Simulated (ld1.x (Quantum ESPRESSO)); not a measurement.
**Pseudopotential generation for terbium: TM, PBE**

Aim: build the potential from the settings below, then test how well it stands in for the atom: other configurations, scattering, ghost states and the plane-wave cutoff that it needs.

Method: ld1.x (Quantum ESPRESSO) 7.5, PBE, scalar-relativistic.

## 1. The atom and the settings

The settings as typed:

```
element                 : terbium (Tb, Z = 65)
type                    : norm-conserving Troullier–Martins (Kleinman–Bylander form)
frozen core             : [Xe]
valence charge          : 11
reference configuration : 4f9 5d0 6s2 6p0
partial waves           : 6s (bound): rc 3.85 bohr; 6p (bound, empty): rc 3.70 bohr; 4f (bound): rc 1.40 bohr; 5d (bound, empty): rc 2.25 bohr
local potential         : the d channel
core correction         : a·sin(br)/r model core inside 1.35 bohr
```

The nodes and maxima of the atom's own shells, from an earlier all-electron run, set the scale for the radii.

All-electron outer shells of the reference configuration (PBE, scalar-relativistic, ld1.x):

```json
{"shell": "5s", "level (eV)": "-47.48", "outermost node (bohr)": "0.64", "outermost maximum (bohr)": "1.18"}
{"shell": "5p", "level (eV)": "-24.83", "outermost node (bohr)": "0.69", "outermost maximum (bohr)": "1.35"}
{"shell": "6s", "level (eV)": "-3.70", "outermost node (bohr)": "1.60", "outermost maximum (bohr)": "3.54"}
{"shell": "4f", "level (eV)": "-3.03", "outermost node (bohr)": "–", "outermost maximum (bohr)": "0.56"}
{"shell": "5d", "level (eV)": "-1.30", "outermost node (bohr)": "0.78", "outermost maximum (bohr)": "2.12"}
{"shell": "6p", "level (eV)": "-1.17", "outermost node (bohr)": "1.96", "outermost maximum (bohr)": "4.83"}
```

## 2. The generation run

Tb.in

```
 &input
   title='Tb', zed=65., rel=1, dft='PBE', iswitch=3,
   config='[Xe] 4f9 5d0 6s2 6p0',
   nld=4, rlderiv=4.20, eminld=-2.0, emaxld=5.0, deld=0.02
 /
 &inputp
   pseudotype=2, tm=.true., lloc=2,
   nlcc=.true., rcore=1.35,
   file_pseudopw='Tb.UPF', file_wfcaegen='ae.wfc', file_wfcncgen='nc.wfc', file_beta='beta', file_chi='chi'
 /
4
6S  1  0   2.00   0.00  3.85  3.85  0.0
6P  2  1   0.00   0.00  3.70  3.70  0.0
4F  4  3   9.00   0.00  1.40  1.40  0.0
5D  3  2   0.00   0.00  2.25  2.25  0.0
 &test
   configts(1)='4f9 5d0 6s2 6p0'
 /
```

Started as:

```sh
$ ld1.x < Tb.in > Tb.out
```

What the program wrote to Tb.out (without the banner and most projector matrices):

```text
     Program LD1 v.7.5
     --------------------------- All-electron run ----------------------------

     Tb
     scalar relativistic calculation

     atomic number is 65.00
     dft =PBE   lsd =0 sic =0 latt =0  beta=0.20 tr2=1.0E-14
     Exchange-correlation= PBE
                           (   1   4   3   4   0   0   0)
     mesh =1263 r(mesh) =  99.54529 a.u. xmin = -7.00 dx = 0.01250
     1 Ry =  13.60569312 eV, c = 137.03599908

     n l     nl                  e(Ry)          e(Ha)          e(eV)
     1 0     1S 1( 2.00)     -3811.8057     -1905.9029    -51862.2592
     2 0     2S 1( 2.00)      -631.8709      -315.9354     -8597.0414
     2 1     2P 1( 6.00)      -561.4285      -280.7143     -7638.6239
     3 0     3S 1( 2.00)      -140.1452       -70.0726     -1906.7726
     3 1     3P 1( 6.00)      -118.4253       -59.2126     -1611.2582
     4 0     4S 1( 2.00)       -27.7556       -13.8778      -377.6348
     4 1     4P 1( 6.00)       -20.6065       -10.3033      -280.3658
     3 2     3D 1(10.00)       -90.1443       -45.0722     -1226.4764
     5 0     5S 1( 2.00)        -3.4900        -1.7450       -47.4834
     5 1     5P 1( 6.00)        -1.8249        -0.9125       -24.8292
     4 2     4D 1(10.00)       -10.7983        -5.3992      -146.9188
     4 3     4F 1( 9.00)        -0.2226        -0.1113        -3.0293
     5 2     5D 1( 0.00)        -0.0956        -0.0478        -1.3001
     6 0     6S 1( 2.00)        -0.2723        -0.1361        -3.7045
     6 1     6P 1( 0.00)        -0.0861        -0.0431        -1.1719

     final scf error:  9.3E-15 reached in  29 iterations

     Etot =  -23417.890058 Ry,  -11708.945029 Ha, -318616.625721 eV

     Ekin =   25206.987023 Ry,   12603.493512 Ha,  342958.529995 eV
     Encl =  -57232.422066 Ry,  -28616.211033 Ha, -778686.771319 eV
     Eh   =    9119.289929 Ry,    4559.644965 Ha,  124074.260275 eV
     Exc  =    -511.744945 Ry,    -255.872472 Ha,   -6962.644673 eV

     normalization and overlap integrals

     s(1S/1S) =  1.000000  <r> =   0.0215  <r2> =    0.0006  r(max) =   0.0136
     s(2S/2S) =  1.000000  <r> =   0.0915  <r2> =    0.0099  r(max) =   0.0772
     s(2P/2P) =  1.000000  <r> =   0.0809  <r2> =    0.0080  r(max) =   0.0632
     s(3S/3S) =  1.000000  <r> =   0.2393  <r2> =    0.0655  r(max) =   0.2205
     s(3P/3P) =  1.000000  <r> =   0.2381  <r2> =    0.0657  r(max) =   0.2150
     s(4S/4S) =  1.000000  <r> =   0.5414  <r2> =    0.3309  r(max) =   0.5031
     s(4P/4P) =  1.000000  <r> =   0.5736  <r2> =    0.3743  r(max) =   0.5289
     s(3D/3D) =  1.000000  <r> =   0.2165  <r2> =    0.0551  r(max) =   0.1761
     s(5S/5S) =  1.000000  <r> =   1.3267  <r2> =    1.9829  r(max) =   1.1772
     s(5P/5P) =  1.000000  <r> =   1.5733  <r2> =    2.8232  r(max) =   1.3507
     s(4D/4D) =  1.000000  <r> =   0.6238  <r2> =    0.4517  r(max) =   0.5491
     s(4F/4F) =  1.000000  <r> =   0.9101  <r2> =    1.1651  r(max) =   0.5561
     s(5D/5D) =  1.000000  <r> =   3.4626  <r2> =   15.4701  r(max) =   2.1183
     s(6S/6S) =  1.000000  <r> =   4.1636  <r2> =   19.7612  r(max) =   3.5364
     s(6P/6P) =  1.000000  <r> =   5.9742  <r2> =   41.2636  r(max) =   4.8337

     ------------------------ End of All-electron run ------------------------

     --------------------- Generating NC pseudopotential ---------------------

      Generating local pot.: lloc=2, matching radius rcloc =   2.2500

      Computing core charge for nlcc:

       r > 1.35 : true rho core
       r < 1.35 : rho core = a sin(br)/r    a=   7.59  b=   1.71

      Integrated core pseudo-charge :  10.71

      Wfc   6S  rcut= 3.860  Using Troullier-Martins method

      Wfc   6P  rcut= 3.672  Using Troullier-Martins method

      Wfc   4F  rcut= 1.385  Using Troullier-Martins method

     ------------------- End of pseudopotential generation -------------------

     [... the all-electron block is printed once more ...]


     Computing logarithmic derivative in   4.18657
     Computing logarithmic derivative in   4.18657
     Computing the partial wave expansion
     R is outside the sphere for l=    0 j= 0.00
     R is outside the sphere for l=    1 j= 0.00
       no projector for channel:   2
     R is outside the sphere for l=    3 j= 0.00

     ---------------------- Testing the pseudopotential ----------------------

     Tb
     scalar relativistic calculation

     atomic number is 65.00   valence charge is 11.00
     dft =PBE   lsd =0 sic =0 latt =0  beta=0.20 tr2=1.0E-14
     mesh =1263 r(mesh) =  99.54529 xmin = -7.00 dx = 0.01250

     n l     nl             e AE (Ry)        e PS (Ry)    De AE-PS (Ry)
     4 3     4F   1( 9.00)       -0.22265       -0.22265       -0.00000
     3 2     5D   1( 0.00)       -0.09556       -0.09556       -0.00000
     1 0     6S   1( 2.00)       -0.27228       -0.27228        0.00000
     2 1     6P   1( 0.00)       -0.08613       -0.08613       -0.00000

     eps = 6.1E-15  iter =  6

     Etot =  -23417.890058 Ry,  -11708.945029 Ha, -318616.625721 eV
     Etotps =  -102.310342 Ry,     -51.155171 Ha,   -1392.003121 eV

     Ekin =     246.173692 Ry,     123.086846 Ha,    3349.363711 eV
     Encl =    -213.070532 Ry,    -106.535266 Ha,   -2898.972279 eV
     Ehrt =      90.232802 Ry,      45.116401 Ha,    1227.679810 eV
     Ecxc =     -32.724473 Ry,     -16.362236 Ha,    -445.239131 eV
     (Ecc =     -12.335516 Ry,      -6.167758 Ha,    -167.833241 eV)
     Epseu=    -192.921831 Ry,     -96.460916 Ha,   -2624.835232 eV

     ---------------------- End of pseudopotential test ----------------------
```

Run time: 2.3 s. Hardware: 1 thread of Neoverse-V1, shared host. This counts the later configuration tests of the new file too.

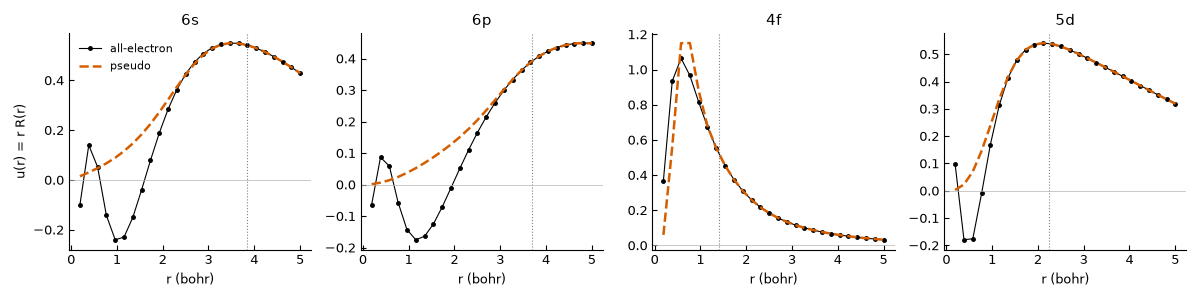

Bound waves of the atom and their pseudo partners (6s, 6p, 4f, 5d), with the matching radii dotted. The curves join 26 sampled radii, too few to resolve the innermost nodes.

## 3. Testing the new file in other configurations

Tb.test.in

```
 &input
   title='Tb', zed=65., rel=1, dft='PBE', iswitch=2,
   config='[Xe] 4f9 5d0 6s2 6p0'
 /
 &test
   file_pseudo='Tb.UPF', nconf=8,
   configts(1)='4f9 5d0 6s2 6p0',
   configts(2)='4f9 5d0 6s1 6p0',
   configts(3)='4f9 5d0 6s0 6p0',
   configts(4)='4f8 5d0 6s0 6p0',
   configts(5)='4f8 5d0 6s2 6p0',
   configts(6)='4f7 5d0 6s0 6p0',
   configts(7)='4f9 5d0 6s1.5 6p0',
   configts(8)='4f9 5d0 6s0 6p1'
 /
```

Started as:

```sh
$ ld1.x < Tb.test.in > Tb.test.out
```

Tb.test.out, the pseudopotential blocks, each with the warnings that came before it:

```text
     ---------------------- Testing the pseudopotential ----------------------

     Tb
     scalar relativistic calculation

     atomic number is 65.00   valence charge is 11.00
     dft =PBE   lsd =0 sic =0 latt =0  beta=0.20 tr2=1.0E-14
     mesh =1263 r(mesh) =  99.54529 xmin = -7.00 dx = 0.01250

     n l     nl             e AE (Ry)        e PS (Ry)    De AE-PS (Ry)
     4 3     4F   1( 9.00)       -0.22265       -0.22265       -0.00000
     3 2     5D   1( 0.00)       -0.09556       -0.09556       -0.00000
     1 0     6S   1( 2.00)       -0.27228       -0.27228        0.00000
     2 1     6P   1( 0.00)       -0.08613       -0.08613       -0.00000

     eps = 5.0E-15  iter =  6

     Etot =  -23417.890058 Ry,  -11708.945029 Ha, -318616.625721 eV
     Etotps =  -102.310342 Ry,     -51.155171 Ha,   -1392.003122 eV

     Ekin =     246.173691 Ry,     123.086845 Ha,    3349.363694 eV
     Encl =    -213.070532 Ry,    -106.535266 Ha,   -2898.972274 eV
     Ehrt =      90.232801 Ry,      45.116401 Ha,    1227.679807 eV
     Ecxc =     -32.724473 Ry,     -16.362236 Ha,    -445.239130 eV
     (Ecc =     -12.335516 Ry,      -6.167758 Ha,    -167.833241 eV)
     Epseu=    -192.921830 Ry,     -96.460915 Ha,   -2624.835218 eV

     ---------------------- End of pseudopotential test ----------------------

     Warning: n=2, l=1 expected 0 nodes, found 1
     ---------------------- Testing the pseudopotential ----------------------

     Tb
     [...]
     n l     nl             e AE (Ry)        e PS (Ry)    De AE-PS (Ry)
     4 3     4F   1( 9.00)       -0.68946       -0.68975        0.00030
     3 2     5D   1( 0.00)       -0.51132       -0.51324        0.00191
     1 0     6S   1( 1.00)       -0.64230       -0.64374        0.00144
     2 1     6P   1( 0.00)       -0.39677       -0.39677        0.00000

     eps = 4.6E-15  iter = 13

     Etot =  -23417.437082 Ry,  -11708.718541 Ha, -318610.462666 eV
     Etotps =  -101.856687 Ry,     -50.928344 Ha,   -1385.830827 eV
     dEtot_ae =       0.452976 Ry
     dEtot_ps =       0.453655 Ry,   Delta E=      -0.000679 Ry

     [...]
     ---------------------- End of pseudopotential test ----------------------

     ---------------------- Testing the pseudopotential ----------------------

     Tb
     [...]
     n l     nl             e AE (Ry)        e PS (Ry)    De AE-PS (Ry)
     4 3     4F   1( 9.00)       -1.23653       -1.24314        0.00661  !
     3 2     5D   1( 0.00)       -0.99868       -1.00876        0.01008  !
     1 0     6S   1( 0.00)       -1.05344       -1.06247        0.00903  !
     2 1     6P   1( 0.00)       -0.73916       -0.73916        0.00000

     eps = 1.4E-15  iter =  7

     Etot =  -23416.590081 Ry,  -11708.295041 Ha, -318598.938634 eV
     Etotps =  -101.005382 Ry,     -50.502691 Ha,   -1374.248228 eV
     dEtot_ae =       1.299977 Ry
     dEtot_ps =       1.304961 Ry,   Delta E=      -0.004984 Ry

     [...]
     ---------------------- End of pseudopotential test ----------------------

     Warning: n=1, l=0 expected 0 nodes, found 1
     Warning: n=4, l=3 expected 0 nodes, found 1
     ---------------------- Testing the pseudopotential ----------------------

     Tb
     [...]
     n l     nl             e AE (Ry)        e PS (Ry)    De AE-PS (Ry)
     4 3     4F   1( 8.00)       -2.51531       -2.74021        0.22490  !
     3 2     5D   1( 0.00)       -1.82132       -1.90599        0.08467  !
     1 0     6S   1( 0.00)       -1.67715       -1.67715        0.00000
     2 1     6P   1( 0.00)       -1.27135       -1.27135        0.00000

     eps = 4.8E-15  iter =  9

     Etot =  -23414.730380 Ry,  -11707.365190 Ha, -318573.636102 eV
     Etotps =   -99.042093 Ry,     -49.521046 Ha,   -1347.536318 eV
     dEtot_ae =       3.159679 Ry
     dEtot_ps =       3.268250 Ry,   Delta E=      -0.108571 Ry

     [...]
     ---------------------- End of pseudopotential test ----------------------

     BEWARE! Errors in PS-KS equations
     ---------------------- Testing the pseudopotential ----------------------

     Tb
     [...]
     n l     nl             e AE (Ry)        e PS (Ry)    De AE-PS (Ry)
     4 3     4F   1( 8.00)       -1.29901       -2.74021        1.44120  !
     3 2     5D   1( 0.00)       -0.72104       -0.79815        0.07711  !
     1 0     6S   1( 2.00)       -0.75870       -0.99028        0.23157  !
     2 1     6P   1( 0.00)       -0.47078       -0.47078        0.00000

     eps = 6.6E-15  iter = 38

     Etot =  -23417.151455 Ry,  -11708.575728 Ha, -318606.576513 eV
     Etotps =  -101.022646 Ry,     -50.511323 Ha,   -1374.483114 eV
     dEtot_ae =       0.738603 Ry
     dEtot_ps =       1.287697 Ry,   Delta E=      -0.549094 Ry

     [...]
     ---------------------- End of pseudopotential test ----------------------

     ---------------------- Testing the pseudopotential ----------------------

     Tb
     [...]
     n l     nl             e AE (Ry)        e PS (Ry)    De AE-PS (Ry)
     4 3     4F   1( 7.00)       -3.99400       -4.50799        0.51399  !
     3 2     5D   1( 0.00)       -2.76209       -2.96074        0.19865  !
     1 0     6S   1( 0.00)       -2.38020       -2.38020        0.00000
     2 1     6P   1( 0.00)       -1.89022       -1.89022        0.00000

     eps = 3.9E-15  iter =  8

     Etot =  -23411.487406 Ry,  -11705.743703 Ha, -318529.513201 eV
     Etotps =   -95.435673 Ry,     -47.717836 Ha,   -1298.468475 eV
     dEtot_ae =       6.402652 Ry
     dEtot_ps =       6.874670 Ry,   Delta E=      -0.472018 Ry

     [...]
     ---------------------- End of pseudopotential test ----------------------

     ---------------------- Testing the pseudopotential ----------------------

     Tb
     [...]
     n l     nl             e AE (Ry)        e PS (Ry)    De AE-PS (Ry)
     4 3     4F   1( 9.00)       -0.44488       -0.44455       -0.00033
     3 2     5D   1( 0.00)       -0.29307       -0.29354        0.00047
     1 0     6S   1( 1.50)       -0.45114       -0.45151        0.00037
     2 1     6P   1( 0.00)       -0.23475       -0.28109        0.04634  !

     eps = 6.1E-15  iter = 10

     Etot =  -23417.709843 Ry,  -11708.854922 Ha, -318614.173770 eV
     Etotps =  -102.129984 Ry,     -51.064992 Ha,   -1389.549224 eV
     dEtot_ae =       0.180215 Ry
     dEtot_ps =       0.180358 Ry,   Delta E=      -0.000143 Ry

     [...]
     ---------------------- End of pseudopotential test ----------------------

     BEWARE! Errors in PS-KS equations
     ---------------------- Testing the pseudopotential ----------------------

     Tb
     [...]
     n l     nl             e AE (Ry)        e PS (Ry)    De AE-PS (Ry)
     4 3     4F   1( 9.00)       -0.78596       -1.24314        0.45717  !
     3 2     5D   1( 0.00)       -0.58532       -0.76091        0.17560  !
     1 0     6S   1( 0.00)       -0.69782       -0.69782        0.00000
     2 1     6P   1( 1.00)       -0.44853       -0.44853        0.00000

     eps = 3.4E-15  iter = 15

     Etot =  -23417.189516 Ry,  -11708.594758 Ha, -318607.094359 eV
     Etotps =  -101.453911 Ry,     -50.726955 Ha,   -1380.350778 eV
     dEtot_ae =       0.700542 Ry
     dEtot_ps =       0.856432 Ry,   Delta E=      -0.155889 Ry

     [...]
     ---------------------- End of pseudopotential test ----------------------
```

2 tests gave no usable energy difference (4f8 5d0 6s2 6p0; 4f9 5d0 6s0 6p1).

Energies count from the reference configuration 4f9 5d0 6s2 6p0; the error is all-electron less pseudo. A star marks tests that logged a warning.

| valence configuration | charge | ΔE all-electron (eV) | error AE − PS (meV) |
| --- | --- | --- | --- |
| 4f9 5d0 6s1 6p0 * | +1 | 6.163 | -9.2 |
| 4f9 5d0 6s0 6p0 | +2 | 17.687 | -68 |
| 4f8 5d0 6s0 6p0 * | +3 | 42.990 | -1477 |
| 4f7 5d0 6s0 6p0 | +4 | 87.113 | -6422 |
| 4f9 5d0 6s1.5 6p0 | +0.5 | 2.452 | -1.9 |

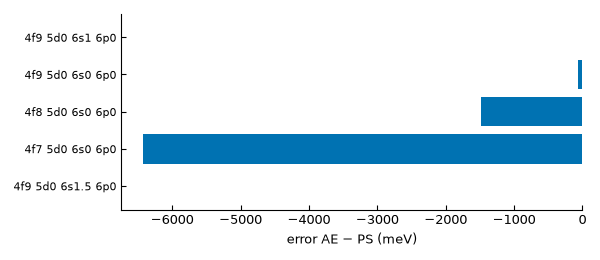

Error of the potential in each test configuration.

## 4. Does it scatter like the atom?

Taken from the files of the generation run. The phase is arctan(r·u′/u) with u = r·R, unwrapped, with energies in Ry. A pole is an energy at which the radial function vanishes at the test radius. The pseudo phase is shifted by a multiple of π to meet the all-electron one at the reference energy. Levels narrower than the energy grid can be missing from the poles. The last column is the largest difference on the grid between −1 and +1 Ry.

| channel | radius (bohr) | reference (Ry) | poles AE | poles PS | window around the reference with phases within 0.05 rad (Ry) | largest difference near zero (rad) |
| --- | --- | --- | --- | --- | --- | --- |
| s | 4.19 | -0.27 | 0.38, 3.71 | -1.81, 0.36, 2.83 | -1.8 to 1.1 | 0.017 |
| p | 4.19 | -0.09 | -1.81, 1.05, 4.62 | -0.18, 1.11, 4.12 | -0.2 to 2.2 | 3.131 |
| d | 4.19 | -0.10 | 0.12, 2.38 | 0.12, 2.36 | below 3.7 | 0.007 |
| f | 4.19 | -0.22 | -0.21, 1.75, 4.49 | -0.21, 1.80, 4.85 | below 2.4 | 0.045 |

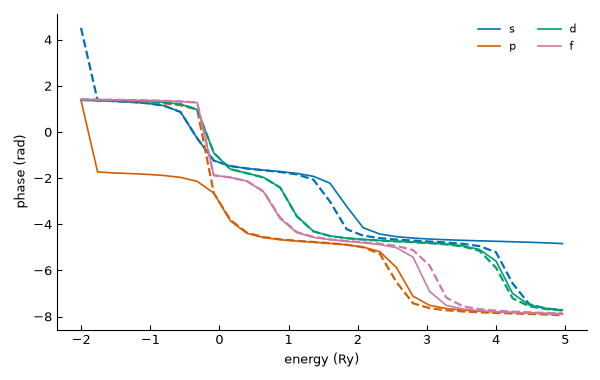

All-electron (solid) and pseudo (dashed) phases against energy.

## 5. Cutoff and ghost test in a Bessel basis

A separate test, outside the generator: the pseudo-atom's Hamiltonian at the reference potential is diagonalised in spherical Bessel functions j_l(qr) that vanish at 20 bohr, with q² up to the cutoff.

All-electron valence levels (Ry): 6s -0.2723, 6p -0.0861, 4f -0.2226, 5d -0.0956. The lowest levels of each channel (Ry) by cutoff; the last column sums, over occupied levels, occupation times the distance from the level at 400 Ry. A positive value at high cutoff is not a bound level.

```tsv
cutoff (Ry)	s #1	s #2	p #1	p #2	f #1	d #1	Σ f·Δε (mRy)
8	-1.6090	-0.2721	-0.0860	0.0317	0.0939	-0.0622	2848.9
25	-1.8020	-0.2723	-0.1987	-0.0861	0.0939	-0.0955	2848.4
50	-1.8026	-0.2723	-0.1990	-0.0861	0.0939	-0.0955	2848.4
100	-1.8026	-0.2723	-0.1990	-0.0861	0.0938	-0.0955	2848.0
180	-1.8026	-0.2723	-0.1990	-0.0861	-0.2145	-0.0955	73.1
230	-1.8026	-0.2723	-0.1990	-0.0861	-0.2222	-0.0955	4.1
400	-1.8026	-0.2723	-0.1990	-0.0861	-0.2226	-0.0955	0.0
```

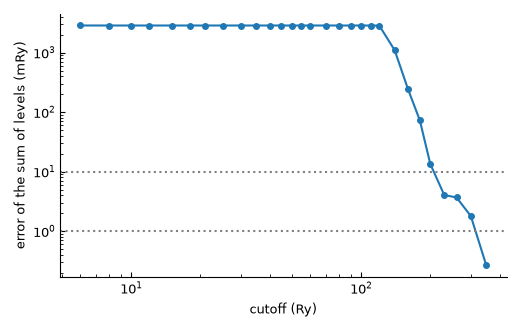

Occupation-weighted error of the valence levels against the cutoff; the dotted lines mark 10 and 1 mRy.

The sum stays within 10 mRy from 230 Ry and within 1 mRy only somewhere over 300 Ry. The sum leaves out empty levels, which can need more. Ghost test: ghost states, bound below the all-electron valence or empty levels of the same l: s at -24.5 eV, p at -2.71 eV.

## 6. What came out

| quantity | value |
| --- | --- |
| cutoffs for 10 and 1 mRy, occupied levels | 230 Ry and over 300 Ry |
| bound ghosts | s at -24.52 eV, p at -2.71 eV |
| largest test error (AE − PS) | -6422 meV, for 4f7 5d0 6s0 6p0 (2 tests unsolved) |
| largest phase difference near zero energy, channels read | 3.131 rad |

It has a bound ghost (s, p), a state that the atom doesn't have, and that rules the file out. By total energies transferability is poor: the largest error is 6422 meV on 87.1 eV, for 4f7 5d0 6s0 6p0. That test lies far up in energy; among those under 40 eV, nearer to bonding, the largest error is 68 meV. Of the tests 2 gave no usable energy difference, which is a warning in itself. The potential is very hard: the looser tolerance needs 230 Ry. The tighter tolerance needs over 300 Ry, and converged work needs a cutoff nearer that. The slowest occupied level is 4f: taken alone it needs 230 Ry to come within 1 mRy, against 8 Ry for 6s. Near zero energy the largest phase difference among the channels read is 3.13 rad, in the p channel. A step near π is an extra or missing state, not a misfit of shape. The pseudo curves have poles with no partner nearby in the atom's: s at -1.81 Ry, p at -0.18 Ry. These are tests on the free atom; a crystal test is still owed.
